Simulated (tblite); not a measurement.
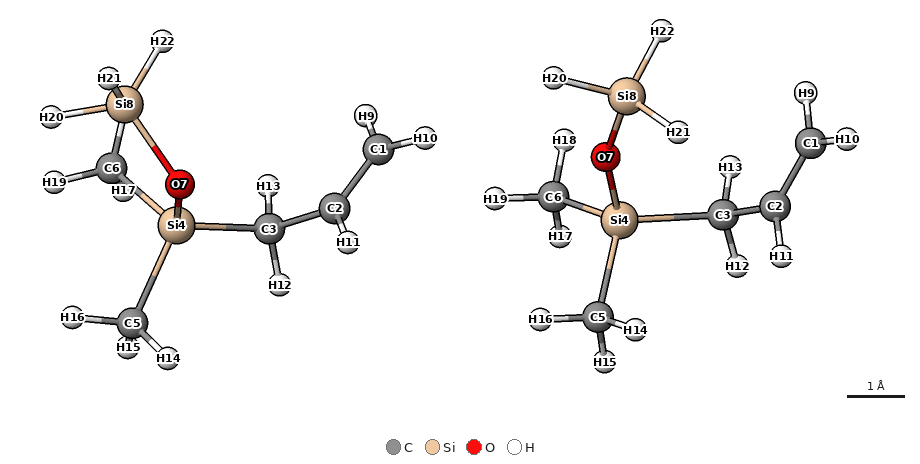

Two geometries of C5H14OSi2, drawn at one scale. One is the start of a relaxation, the other its converged end. The picture is a ball-and-stick view, seen at a tilt.

The calculation used tblite 0.8.0, GFN2-xTB geometry optimisation, gas phase. 

Which of the two is the end point?

Answer. The right one is the relaxed one. The atom that moves furthest after the best rigid fit is H21 (2.16 Å). By element the largest moves are H 2.16 Å, O 1.18 Å, C 1.03 Å, Si 0.79 Å. Some distances before and after: Si4–Si8 2.820 → 3.190 Å, O7–Si8 1.720 → 1.621 Å, Si4–O7 1.708 → 1.629 Å, C3–Si4 1.854 → 1.922 Å. Bond angles that change, for instance: Si4–O7–Si8 110.7° → 158.0°, O7–Si8–H20 111.5° → 103.7°, H9–C1–H10 123.8° → 116.2°. Groups turn about O7–Si8 by about 145°, Si4–O7 by about 140°, C3–Si4 by about 30°. The energy falls by 1.358 eV in 181 geometry steps. The run took 3.1 s on 1 thread of Arm Neoverse N1, with other jobs on the host.
